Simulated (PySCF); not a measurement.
**BHOF2: geometry relaxation**

BHOF2, SMILES OB(F)F, computed with HF/6-31G*, RHF (PySCF 2.14.0).

The geometry comes from this level: PBE0-D4/def2-TZVP symmetrised. Figures and captions count atoms from 1; the log counts them from 0 in places.

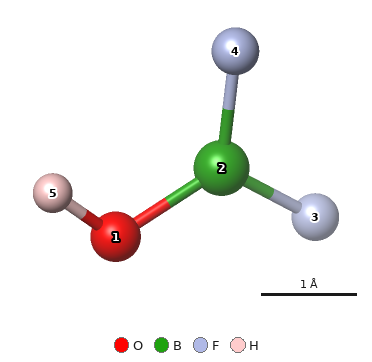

Figure 1. The starting structure (ball-and-stick view, seen at a tilt; atoms are numbered from 1 in the order of the input).

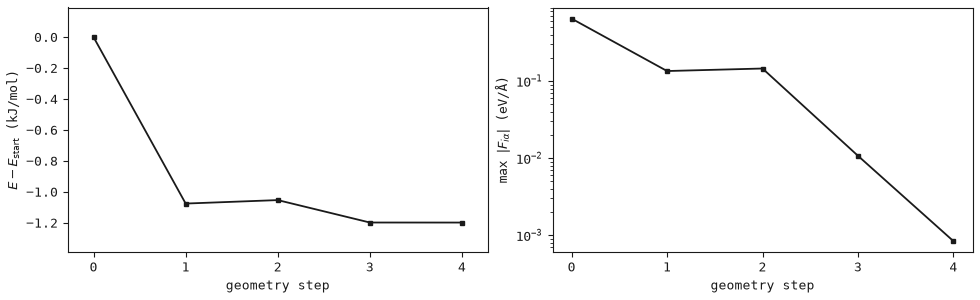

Figure 2. Progress of the relaxation, step by step (steps are counted from 0). The largest move after the best rigid fit is that of F4, 0.014 Å. By element the largest moves are F 0.014 Å, H 0.012 Å, O 0.010 Å, B 0.003 Å. Distances before and after: O1–H5 0.960 → 0.947 Å, B2–F4 1.327 → 1.318 Å, B2–F3 1.317 → 1.308 Å, O1–B2 1.345 → 1.337 Å. The energy falls by 1.20 kJ/mol in 4 geometry steps. Largest force component: 0.65 eV/Å at the start, 0.00084 eV/Å at the end. (Atoms are counted from 1 in the order of the input.)

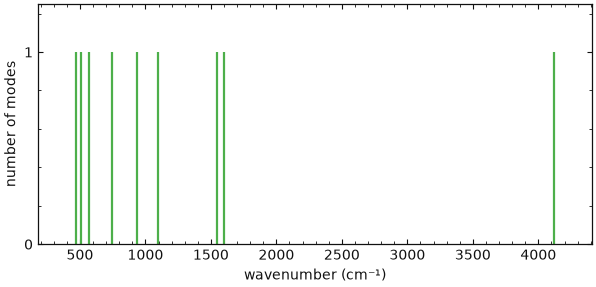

Figure 3. Harmonic vibrational wavenumbers from the force constants; neighbouring modes closer than 17 cm⁻¹ are counted in one stick. 9 modes from 471 to 4119 cm⁻¹, none imaginary.

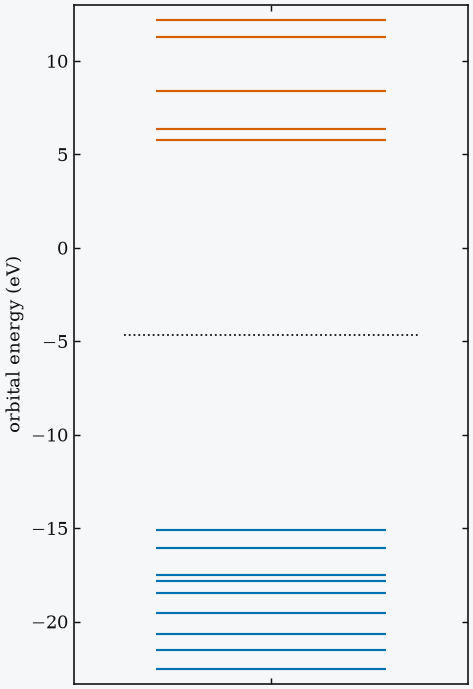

Figure 4. Orbital energies near the frontier; the dotted line parts filled from empty levels, and levels within 0.02 eV of each other stand side by side. Highest filled −15.12 eV, lowest empty 5.76 eV, 20.88 eV apart.

The input and output of the run follow.

### Input (run.py)
```python
from pyscf import gto, scf, symm
from pyscf.hessian import thermo
from pyscf.geomopt.geometric_solver import kernel as optimise

mol = gto.Mole()
mol.atom = '''
O       -0.065603       1.381112       0.043816
B        0.001527       0.037902       0.006716
F        0.626797      -0.606518       0.970206
F       -0.543763      -0.671568      -0.973824
H       -0.540123       1.760882      -0.699374
'''
mol.basis = '6-31g*'
mol.max_memory = 1860
mol.verbose = 3
mol.charge = 0
mol.spin = 0
mol.build()

myscf = scf.RHF(mol)
myscf.conv_tol = 1e-10
converged, mol_eq = optimise(myscf, maxsteps=80)
print('converged:', converged)
print(mol_eq.tostring())

myscf.reset(mol_eq)
mol = mol_eq
myscf.kernel()
e_tot = myscf.e_tot
print(f'total energy: {e_tot:.8f} hartree')
hess = myscf.Hessian().kernel()
modes = thermo.harmonic_analysis(mol, hess)
thermo.dump_normal_mode(mol, modes)
symm.geom.TOLERANCE = 1e-3  # for the symmetry number
th = thermo.thermo(myscf, modes['freq_au'], 298.15, 101325)
thermo.dump_thermo(mol, th)
```

Run as:
```bash
OMP_NUM_THREADS=1 python run.py
```

### What the program printed
```
#|     Arguments passed to driver run_optimizer():      |#
customengine              <pyscf.geomopt.geometric_solver.PySCFEngine object>
maxiter                   80
----------------------------------------------------------
Custom engine selected.
Bonds will be generated from interatomic distances less than 1.20 times sum of covalent radii
15 internal coordinates being used (instead of 15 Cartesians)
Internal coordinate system (atoms numbered from 1):
Distance 1-2
Distance 1-5
Distance 2-3
Distance 2-4
Angle 2-1-5
Angle 1-2-4
Angle 3-2-4
Out-of-Plane 2-1-3-4
Dihedral 5-1-2-3
Dihedral 5-1-2-4
Translation-X 1-5
Translation-Y 1-5
Translation-Z 1-5
Rotation-A 1-5
Rotation-B 1-5
Rotation-C 1-5
<class 'geometric.internal.Distance'> : 4
<class 'geometric.internal.Angle'> : 3
<class 'geometric.internal.OutOfPlane'> : 1
<class 'geometric.internal.Dihedral'> : 2
<class 'geometric.internal.TranslationX'> : 1
<class 'geometric.internal.TranslationY'> : 1
<class 'geometric.internal.TranslationZ'> : 1
<class 'geometric.internal.RotationA'> : 1
<class 'geometric.internal.RotationB'> : 1
<class 'geometric.internal.RotationC'> : 1
> ===== Optimization Info: ====
> Job type: Energy minimization
> Maximum number of optimization cycles: 80
> Initial / maximum trust radius (Angstrom): 0.100 / 0.300
> Convergence Criteria:
> Will converge when all 5 criteria are reached:
>  |Delta-E| < 1.00e-06
>  RMS-Grad  < 3.00e-04
>  Max-Grad  < 4.50e-04
>  RMS-Disp  < 1.20e-03
>  Max-Disp  < 1.80e-03
> === End Optimization Info ===

Geometry optimization cycle 1
Cartesian coordinates (Angstrom)
 Atom        New coordinates             dX        dY        dZ
   O  -0.065603   1.381112   0.043816    0.000000  0.000000  0.000000
   B   0.001527   0.037902   0.006716    0.000000  0.000000  0.000000
   F   0.626797  -0.606518   0.970206    0.000000  0.000000  0.000000
   F  -0.543763  -0.671568  -0.973824    0.000000  0.000000  0.000000
   H  -0.540123   1.760882  -0.699374    0.000000  0.000000  0.000000

WARN: Mole.unit (angstrom) is changed to Bohr

converged SCF energy = -299.187541937661
--------------- RHF_Scanner gradients ---------------
         x                y                z
0 O     0.0073026767     0.0043476457     0.0125587037
1 B    -0.0012134821     0.0010660380    -0.0018860020
2 F     0.0047252380    -0.0040471458     0.0073713745
3 F    -0.0040334435    -0.0066867350    -0.0074134395
4 H    -0.0067809891     0.0053201972    -0.0106306366
----------------------------------------------
cycle 1: E = -299.187541938  dE = -299.188  norm(grad) = 0.0251476
Step    0 : Gradient = 1.125e-02/1.516e-02 (rms/max) Energy = -299.1875419377
Hessian Eigenvalues: 2.30000e-02 3.15207e-02 5.00000e-02 ... 5.60122e-01 6.01098e-01 6.26786e-01

Geometry optimization cycle 2
Cartesian coordinates (Angstrom)
 Atom        New coordinates             dX        dY        dZ
   O  -0.069832   1.378395   0.036539   -0.004229 -0.002717 -0.007277
   B   0.005085   0.044446   0.013300    0.003558  0.006544  0.006584
   F   0.622383  -0.612593   0.962235   -0.004414 -0.006075 -0.007971
   F  -0.539311  -0.652082  -0.964296    0.004452  0.019486  0.009528
   H  -0.539489   1.743643  -0.700238    0.000634 -0.017239 -0.000864
converged SCF energy = -299.187951508405
--------------- RHF_Scanner gradients ---------------
         x                y                z
0 O    -0.0010295328     0.0002500449    -0.0016736702
1 B     0.0002189663     0.0023157169     0.0006087386
2 F     0.0001628646    -0.0026239510    -0.0000166776
3 F     0.0005385924     0.0003670772     0.0009345011
4 H     0.0001091095    -0.0003088880     0.0001471081
----------------------------------------------
cycle 2: E = -299.187951508  dE = -0.000409571  norm(grad) = 0.00424779
Step    1 : Displace = 1.474e-02/2.214e-02 (rms/max) Trust = 1.000e-01 (=) Grad = 1.900e-03/2.629e-03 (rms/max) E (change) = -299.1879515084 (-4.096e-04) Quality = 0.864
Hessian Eigenvalues: 2.30000e-02 3.15207e-02 5.00000e-02 ... 5.58802e-01 6.03630e-01 6.43765e-01

Geometry optimization cycle 3
Cartesian coordinates (Angstrom)
 Atom        New coordinates             dX        dY        dZ
   O  -0.067150   1.371049   0.040176    0.002683 -0.007346  0.003638
   B   0.000185   0.038431   0.004590   -0.004900 -0.006015 -0.008710
   F   0.622303  -0.593445   0.964184   -0.000079  0.019148  0.001949
   F  -0.542608  -0.661183  -0.970770   -0.003297 -0.009102 -0.006474
   H  -0.533895   1.746959  -0.690641    0.005594  0.003316  0.009597
converged SCF energy = -299.187942973104
--------------- RHF_Scanner gradients ---------------
         x                y                z
0 O     0.0002772000    -0.0011474494     0.0003266744
1 B    -0.0009615615    -0.0001069245    -0.0015862934
2 F    -0.0004305959     0.0028294635    -0.0004058105
3 F    -0.0000546459     0.0000888880    -0.0000860979
4 H     0.0011696033    -0.0016639777     0.0017515274
----------------------------------------------
cycle 3: E = -299.187942973  dE = 8.5353e-06  norm(grad) = 0.00453117
Step    2 : Displace = 1.305e-02/1.922e-02 (rms/max) Trust = 1.414e-01 (+) Grad = 2.026e-03/2.891e-03 (rms/max) E (change) = -299.1879429731 (+8.535e-06) Quality = -0.099
Hessian Eigenvalues: 2.30000e-02 3.15207e-02 5.00000e-02 ... 5.71140e-01 6.06370e-01 7.40010e-01

Geometry optimization cycle 4
Cartesian coordinates (Angstrom)
 Atom        New coordinates             dX        dY        dZ
   O  -0.068789   1.374572   0.037852   -0.001639  0.003523 -0.002324
   B   0.002713   0.039965   0.008880    0.002528  0.001534  0.004290
   F   0.622837  -0.603381   0.964000    0.000534 -0.009936 -0.000184
   F  -0.540921  -0.658870  -0.967706    0.001688  0.002313  0.003063
   H  -0.537006   1.749525  -0.695486   -0.003110  0.002566 -0.004845
converged SCF energy = -299.187998168161
--------------- RHF_Scanner gradients ---------------
         x                y                z
0 O     0.0001237676     0.0000072138     0.0002086483
1 B    -0.0000267593     0.0000296202    -0.0000511270
2 F     0.0000744167    -0.0000723159     0.0001186346
3 F    -0.0000462642    -0.0000482514    -0.0000785701
4 H    -0.0001251607     0.0000837334    -0.0001975858
----------------------------------------------
cycle 4: E = -299.187998168  dE = -5.51951e-05  norm(grad) = 0.00040039
Step    3 : Displace = 6.388e-03/9.944e-03 (rms/max) Trust = 6.523e-03 (-) Grad = 1.791e-04/2.484e-04 (rms/max) E (change) = -299.1879981682 (-5.520e-05) Quality = 0.980
Hessian Eigenvalues: 2.30000e-02 3.15209e-02 5.00000e-02 ... 5.78644e-01 6.05248e-01 7.38583e-01

Geometry optimization cycle 5
Cartesian coordinates (Angstrom)
 Atom        New coordinates             dX        dY        dZ
   O  -0.068843   1.374495   0.037755   -0.000055 -0.000076 -0.000097
   B   0.002662   0.039971   0.008880   -0.000051  0.000006 -0.000000
   F   0.622779  -0.603275   0.963877   -0.000058  0.000106 -0.000123
   F  -0.540857  -0.658884  -0.967624    0.000063 -0.000014  0.000082
   H  -0.536905   1.749502  -0.695347    0.000100 -0.000022  0.000139
converged SCF energy = -299.187998261937
--------------- RHF_Scanner gradients ---------------
         x                y                z
0 O    -0.0000030881     0.0000122520    -0.0000120274
1 B    -0.0000163074     0.0000010838    -0.0000008999
2 F     0.0000041458    -0.0000047224    -0.0000024263
3 F     0.0000076411     0.0000058404     0.0000047036
4 H     0.0000076085    -0.0000144537     0.0000106500
----------------------------------------------
cycle 5: E = -299.187998262  dE = -9.37757e-08  norm(grad) = 3.33532e-05
Step    4 : Displace = 1.353e-04/1.730e-04 (rms/max) Trust = 9.224e-03 (+) Grad = 1.492e-05/1.950e-05 (rms/max) E (change) = -299.1879982619 (-9.378e-08) Quality = 0.961
Hessian Eigenvalues: 2.30000e-02 3.15209e-02 5.00000e-02 ... 5.78644e-01 6.05248e-01 7.38583e-01
Converged! =D

converged: True
O          -0.06884347        1.37449528        0.03775471
B           0.00266217        0.03997080        0.00887976
F           0.62277914       -0.60327483        0.96387691
F          -0.54085746       -0.65888371       -0.96762424
H          -0.53690539        1.74950245       -0.69534715
converged SCF energy = -299.187998261937
total energy: -299.18799826 hartree
Mode                                 0                   1                   2
Irrep
Freq [cm^-1]                      471.0054            509.3611            566.7126
Reduced mass [au]                   5.0089             14.6560              1.1243
Force const [Dyne/A]                0.6547              2.2404              0.2127
Char temp [K]                     677.6720            732.8572            815.3732
Normal mode                   x     y     z       x     y     z       x     y     z
       0   O                 0.07  0.00  0.11    0.01 -0.11  0.01    0.05  0.00 -0.03
       1   B                -0.05  0.00 -0.08    0.00 -0.09 -0.01    0.05  0.00 -0.03
       2   F                -0.03  0.10 -0.04    0.05  0.09  0.09   -0.03 -0.00  0.02
       3   F                -0.01 -0.11 -0.03   -0.06  0.06 -0.10    0.00  0.00 -0.00
       4   H                 0.12  0.29  0.23    0.02 -0.10  0.02   -0.80 -0.05  0.48
Mode                                 3                   4                   5
Irrep
Freq [cm^-1]                      743.8663            936.2157           1096.1375
Reduced mass [au]                   9.7686             10.0391              1.3596
Force const [Dyne/A]                3.1847              5.1844              0.9625
Char temp [K]                    1070.2579           1347.0060           1577.0978
Normal mode                   x     y     z       x     y     z       x     y     z
       0   O                 0.06  0.00 -0.04    0.01 -0.14  0.01    0.04  0.06  0.07
       1   B                -0.23 -0.02  0.14   -0.00 -0.01 -0.00    0.02  0.02  0.04
       2   F                 0.04  0.00 -0.02   -0.06  0.07 -0.10   -0.02  0.02 -0.02
       3   F                 0.05  0.00 -0.03    0.05  0.07  0.09   -0.02 -0.04 -0.04
       4   H                -0.11 -0.01  0.07    0.00 -0.21 -0.02   -0.12 -0.79 -0.29
Mode                                 6                   7                   8
Irrep
Freq [cm^-1]                     1548.9235           1598.8505           4118.8455
Reduced mass [au]                   9.0797              9.1253              1.0669
Force const [Dyne/A]               12.8346             13.7440             10.6638
Char temp [K]                    2228.5560           2300.3900           5926.1017
Normal mode                   x     y     z       x     y     z       x     y     z
       0   O                -0.01 -0.07 -0.02   -0.01  0.08 -0.01   -0.03  0.03 -0.05
       1   B                 0.11  0.14  0.19    0.09 -0.22  0.12   -0.00 -0.00 -0.00
       2   F                -0.02  0.01 -0.03   -0.03  0.04 -0.05    0.00 -0.00  0.00
       3   F                -0.03 -0.04 -0.06   -0.00  0.01 -0.00   -0.00 -0.00 -0.00
       4   H                 0.04  0.15  0.08    0.00  0.16  0.02    0.47 -0.40  0.74
temperature 298.1500 [K]
pressure 101325.00 [Pa]
Rotational constants [GHz] 10.53923 10.15227 5.17107
Symmetry number 1
Zero-point energy (ZPE) 0.02640 [Eh]   69323.105 [J/mol]
                           tot       elec      trans        rot        vib
Entropy [J/mol/K]       270.659      0.000    160.963     99.906      9.791
Cv [J/mol/K]             46.893      0.000     12.472     12.472     21.950
Cp [J/mol/K]             55.208      0.000     20.786     12.472     21.950
Internal energy [J/mol]                      3718.434   3718.434  71472.932
Internal energy [Eh]   -299.15794  -299.18800
Enthalpy [J/mol]                             6197.391   3718.434  71472.932
Enthalpy [Eh]          -299.15700
Gibbs free energy [J/mol]                  -41793.627 -26068.424  68553.755
Gibbs free energy [Eh] -299.18773
```

### Trajectory as extended XYZ (Å, eV, eV/Å), 5 frames, from step=0 to step=4
```
5
Properties=species:S:1:pos:R:3:forces:R:3 step=0 energy=-8141.30776
O    -0.0656    1.3811    0.0438   -0.3755  -0.2236  -0.6458
B     0.0015    0.0379    0.0067    0.0624  -0.0548   0.0970
F     0.6268   -0.6065    0.9702   -0.2430   0.2081  -0.3791
F    -0.5438   -0.6716   -0.9738    0.2074   0.3438   0.3812
H    -0.5401    1.7609   -0.6994    0.3487  -0.2736   0.5466
5
Properties=species:S:1:pos:R:3:forces:R:3 step=1 energy=-8141.31891
O    -0.0698    1.3784    0.0365    0.0529  -0.0129   0.0861
B     0.0051    0.0444    0.0133   -0.0113  -0.1191  -0.0313
F     0.6224   -0.6126    0.9622   -0.0084   0.1349   0.0009
F    -0.5393   -0.6521   -0.9643   -0.0277  -0.0189  -0.0481
H    -0.5395    1.7436   -0.7002   -0.0056   0.0159  -0.0076
5
Properties=species:S:1:pos:R:3:forces:R:3 step=2 energy=-8141.31868
O    -0.0672    1.3710    0.0402   -0.0143   0.0590  -0.0168
B     0.0002    0.0384    0.0046    0.0494   0.0055   0.0816
F     0.6223   -0.5934    0.9642    0.0221  -0.1455   0.0209
F    -0.5426   -0.6612   -0.9708    0.0028  -0.0046   0.0044
H    -0.5339    1.7470   -0.6906   -0.0601   0.0856  -0.0901
5
Properties=species:S:1:pos:R:3:forces:R:3 step=3 energy=-8141.32018
O    -0.0688    1.3746    0.0379   -0.0064  -0.0004  -0.0107
B     0.0027    0.0400    0.0089    0.0014  -0.0015   0.0026
F     0.6228   -0.6034    0.9640   -0.0038   0.0037  -0.0061
F    -0.5409   -0.6589   -0.9677    0.0024   0.0025   0.0040
H    -0.5370    1.7495   -0.6955    0.0064  -0.0043   0.0102
5
Properties=species:S:1:pos:R:3:forces:R:3 step=4 energy=-8141.32018
O    -0.0688    1.3745    0.0378    0.0002  -0.0006   0.0006
B     0.0027    0.0400    0.0089    0.0008  -0.0001   0.0000
F     0.6228   -0.6033    0.9639   -0.0002   0.0002   0.0001
F    -0.5409   -0.6589   -0.9676   -0.0004  -0.0003  -0.0002
H    -0.5369    1.7495   -0.6953   -0.0004   0.0007  -0.0005
```

### Results in brief

```tsv
quantity	value
outcome	converged
total energy	−299.187998 hartree
basis functions	58
HOMO	−15.12 eV
LUMO	5.76 eV
zero-point energy	0.026404 hartree
dipole moment	2.09 D
wavenumbers, lowest and highest	471 and 4119 cm⁻¹
hardware	1 thread of Arm Neoverse V1, 24 GiB of memory available, shared host
wall time	21 s
peak memory	0.15 GiB
```
